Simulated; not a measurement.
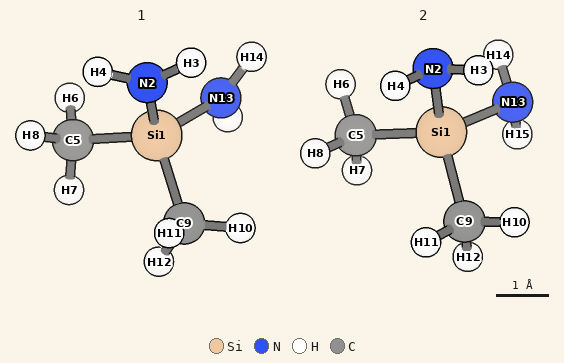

Two geometries of C$_{2}$H$_{10}$N$_{2}$Si, drawn at one scale. One is the start of a relaxation, the other its converged end. A ball-and-stick model, seen at a tilt.

Level of theory: RKS PBE-D4/STO-3G. Settings: no spin polarisation; force threshold 0.02 eV/Å; at most 40 steps.

**Which of the two is the end point?**

Structure 2 is the relaxed one. The run prepares the start of a later molecular dynamics calculation, from a guessed geometry. The energy falls by 0.843 eV in 14 accepted moves (15 points after the start). The largest force component goes from 2.2 to 0.0041 eV/Å. The line search rejected the trial step at point 9 of the run, counted from 0. H14 moves most after the best rigid fit: 0.95 Å. Largest moves by element: H 0.95 Å, N 0.35 Å, C 0.10 Å, Si 0.08 Å. Among the contacts that change: Si1–N13 1.819 → 1.793 Å, Si1–C5 1.870 → 1.890 Å, C5–H6 1.110 → 1.102 Å. Among the angles between lasting bonds that change: H3–N2–H4 120.0° → 102.1°, Si1–N2–H3 120.0° → 107.3°, Si1–N2–H4 120.0° → 107.8°. Among other motions, groups turn about Si1–C9 by about 35°, Si1–C5 by about 30°.

Limits of the set-up: STO-3G is a minimal basis, so the numbers are rough.

The PBE-D4/STO-3G relaxation behind this (15 atoms in its input) took 44 s of wall time on one thread of Intel Xeon Platinum 8488C (Sapphire Rapids), with a peak memory of 0.14 GiB. Command: `dft run input.yaml --threads 1 --pin off --max-ram 2048MiB --backend cpu --events-out ev --progress --plain --runs-dir out`. The host was shared, and the program was a development build.
